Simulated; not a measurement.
## Field-gradient calculation of Cl

Cl (I4/mmm, 1 atom in the cell), computed with DFT, PBE, all-electron PAW with datasets made for the crystal, scalar-relativistic, no spin polarisation.

It belongs to a series of runs on one base structure; here: x and y stretched by -1.5 %, z held, crystal datasets. Figures and captions count atoms from 1; the log counts them from 0 in places.

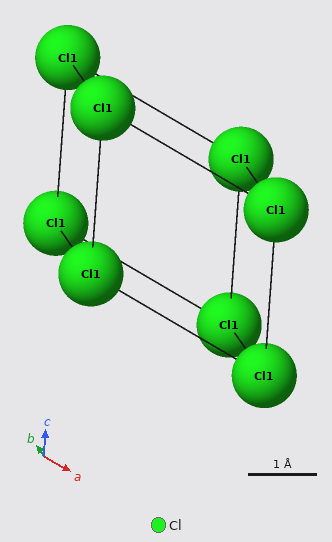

The structure (ball-and-stick view of the cell of the calculation, seen slightly off an axis; atoms are numbered from 1 in the order of the input).

Input file:
```yaml
crystal:
  lattice:
    - [-1.722421133, 1.722421133, 1.7486508965]
    - [1.722421133, -1.722421133, 1.7486508965]
    - [1.722421133, 1.722421133, -1.7486508965]
  atoms:
    - { symbol: Cl, position: [0.0, 0.0, 0.0] }
kpoints:
  mp_grid: { grid: [16, 16, 16] }
scf:
  occupations: { method: fermi_dirac, width: 0.05 }
hamiltonian:
  xc: pbe
  pseudopotentials: { kind: all_electron, datasets: crystal }
output:
  forces: true
  stress: true
  eigenvalues: true
  efg: { contact_densities: true }
```

Hardware: 1 thread of Arm Neoverse V2, 24 GiB of memory available, shared host.

Launch command:
```bash
dft run input.yaml --threads 1 --pin off --max-ram 2048MiB --backend cpu --events-out ev --progress --plain --runs-dir out
```

Log:
```
hamiltonian.pseudopotentials.datasets: crystal makes datasets for this crystal and solves the spheres of its atoms anew in each pass: cutoff 220.0 eV, the density's 880.0 eV; recipe 2248fe4bd115.33, for an error of 0.50 meV an atom under PBE, 0.5 meV for the cell; an energy difference from a run of another recipe may be off by several times the error for the cell, under r2SCAN by more, where some 0.1 meV an atom stays at smaller errors; Cl in spheres of 1.376 Å, 7 of its electrons in bands
Engine: dft, aarch64-unknown-linux-gnu
Pseudopotentials: kind: all_electron
Pseudopotential: Cl, paw, valence charge 7, recommended cutoff 220 eV (normal), crystal/all_electron/pbe/scalar/gaussian/Cl, Koelling and Harmon's equation, gaussian nucleus
Functional definition: PBE
  parameter kappa = 0.804
  parameter beta = 0.06672455060314922
  exchange = pbe_x(kappa = kappa, mu = beta*pi^2/3)
  correlation = pbe_c(beta = beta)
Crystal: 1 atoms, lattice volume = 20.751 Å³
Basis set: ecut = 220 eV, 141 PW (Γ), exchange–correlation on 30×30×30 points (8 copies of the dense FFT grid, shifted against one another)
Bands: 8, of which v1, the nominal top of the filled ones, is band 4 counted from 1 (3 counted from 0)
Symmetry: 16 space group operations
Space group: I4/mmm (ITA 139), of the structure as read, at distance tolerance 2.7e-5 Å
k-points: 349 of 4096
Non-local potential: Cl, projectors of the file, l = 0: 1, l = 1: 1
PAW form: soft (Blöchl's): semilocal exchange-correlation on the pseudo side does not see the compensation charge
PAW one-centre angular grid: Cl, 110 points (default); XC on its mesh's 1981 points in the sphere
Initial density: superposition of atomic densities (neutral atoms: chi_scale 0, normalization atom)
Initial wavefunctions: pseudopotential atomic-orbital guess
Functional: x = pbe(κ = 0.804, μ = 0.2195149727645171), c = pbe(β = 0.06672455060314922)
iter 1 solved again at ethr=1.41e-5 eV; its pass at ethr=1.00e-1 eV (dr2=9.88e-4 eV) is discarded
SCF iter   1: F=—  HF=-12557.171250 eV  |F-HF|=—  |Δ(HF+E_count)|=         —  Δρ=3.94e-3  dr2=2.16e-3  ethr=1.41e-5  ⟨swp⟩=4.9  Hψ=20113  notcnv=0
preconditioner: auto → none  [metal: Δε(μ)=0.002 eV  Ē_g=18.191 eV  σ=0.050 eV  W_gap=0.01  n_scr=0 (ndim 8)  ℏωp=21.6 eV  f_vac=0.000  D(μ)=2.13/eV (n_scr^D=18)]
SCF iter   2: F=—  HF=-12557.171324 eV  |F-HF|=—  |Δ(HF+E_count)|=   7.38e-5  Δρ=1.94e-3  dr2=3.79e-4  ethr=1.41e-5  ⟨swp⟩=3.2  Hψ=6338  notcnv=0  defer=5
iter 3 solved again at ethr=1.56e-7 eV; its pass at ethr=5.42e-6 eV (dr2=1.09e-5 eV) is discarded
SCF iter   3: F=—  HF=-12557.171867 eV  |F-HF|=—  |Δ(HF+E_count)|=   5.44e-4  Δρ=2.83e-4  dr2=1.08e-5  ethr=1.56e-7  ⟨swp⟩=2.1  Hψ=11123  notcnv=0  defer=6
SCF iter   4: F=—  HF=-12557.171879 eV  |F-HF|=—  |Δ(HF+E_count)|=   1.15e-5  Δρ=5.93e-5  dr2=3.57e-7  ethr=1.54e-7  ⟨swp⟩=2.3  Hψ=4344  notcnv=0  defer=2
SCF iter   5: F=-12557.171880 eV  HF=-12557.171880 eV  |F-HF|=7.68e-10  |Δ(HF+E_count)|=   1.21e-6  Δρ=6.99e-6  dr2=5.77e-9  ethr=5.10e-9  ⟨swp⟩=3.0  Hψ=4730  notcnv=0
SCF 1 converged in 5 iterations: F = -12557.171880 eV  dr2 = 5.77e-9
  Residual-converged pass: ⟨swp⟩=3.0  Hψ=5059  notcnv=0  max |occ|·‖R‖ = 3.7e-6 eV (tolerance 3.7e-6 eV)  dr2=5.82e-9  dr2_onsite=7.11e-9  max |Δocc| = 4.6e-10
  greatest PAW one-centre occupation: 0.954 electrons in one spin orbital (limit 2), on the Cl atom at site 0 (counted from 0), in its partial waves of l = 0
SCF converged after 5 iterations
Free energy (F): -12557.171880 eV
Harris-Foulkes:  -12557.171880 eV  (|F-HF|=7.68e-10)
Internal energy: -12557.154710 eV  (E = F + TS)
E sigma→0 (E₀):  -12557.163295 eV
Entropy (-TS):   -0.017170 eV (-17.170 meV/atom)
Past the cutoff: the bands carry plane waves up to 1.75 times it, of which those up to 1.5 times it add -0.000036 eV an atom, each by itself; the spheres take 0.000048 eV an atom off the energy for waves past 1.75 times it
By the cutoff:   a pressure is off by up to 0.004 GPa (1.2 times the spheres' own share and the shells' term, over an atom's volume, and 0.004 GPa: a bound that held against runs at twice the plane waves)
Past the cutoffs: a stress includes 0.0003 GPa for waves and charges beyond them, in addition to the slope of what the spheres take
In the spheres:  the bands' charges fall short by 6.0e-7 e at most (sound up to 1e-3)
Fermi energy:    4.238755 eV
--- Per-component energies (eV) ---
  E_band       = -8.266630
  E_kinetic    = 106.166709
  E_local      = -93.723287  (includes V_loc(G=0)·N_el)
  E_nonlocal   = -0.250821
  E_hartree    = 54.819865
  E_xc         = -62.643666
  E_vxc        = -81.385462  (∫ρ·V_xc dr)
  E_paw        = -12604.014522  (= ΣΔE_a)
  E_vpaw       = -462.028669  (= ΣTr[D̂ρ^β])
  E_ewald      = -370.824884
  E_smearing   = -0.017170  (= −TS)
  E_closure    = 413.315895  (closes the sum)
  Σ components = -12557.171880   (vs F -12557.171880, Δ=0.00e0)
  The terms above E_closure are by the made datasets' own strengths, without shells solved beside the bands.
--- Forces (eV/Å), atoms counted from 1 ---
  atom   1  Cl     0.00000000    -0.00000000    -0.00000000
  max |Σ_I F_I| component: 5.39e-33 eV/Å
--- Stress (GPa, compression-positive) ---
        1.137047       0.000000      -0.000000
        0.000000       1.137047       0.000000
        0.000000       0.000000       0.902095
  P = ⅓ Tr σ = 1.0587 GPa (10.587 kbar)
--- PAW observables at the nuclei: V_zz in 10²¹ V/m², potentials from the cell's mean, atoms counted from 1 ---
  atom   1  Cl V_zz =    +0.497589   η = 0.0000   by run symmetry: allowed
            electrostatic potential = -1773.045450 V   contact ρ = 24130.414105 e/Å³
--- Band table (eV; the first three rows and the last of 349) ---
  k-point 0: bands = ["-11.3303", "4.9197", "4.9363", "4.9363", "14.1866", "17.8454"]
  k-point 1: bands = ["-11.2762", "4.6774", "4.8486", "4.9255", "14.4320", "17.6689"]
  k-point 2: bands = ["-11.1175", "3.9939", "4.6541", "4.8944", "14.9810", "17.2207"]
  k-point 348: bands = ["-8.4320", "1.5507", "1.7039", "1.7039", "11.7921", "11.8923"]
```

Results in brief:

- outcome: converged
- space group (tolerance 0.01 Å): I4/mmm (139)
- electrons in bands (core shells apart): 7
- free energy: −12557.1719 eV
- Fermi energy: 4.239 eV
- pressure: 1.06 GPa
- field gradient V_zz (10²¹ V/m²): Cl 0.50
- largest force (length of the vector): under 0.001 eV/Å
- wall time: 5 s
- peak memory: 0.32 GiB

Notes:

The cell holds an odd number of electrons but the run has no spin polarisation, so it comes out as a metal.
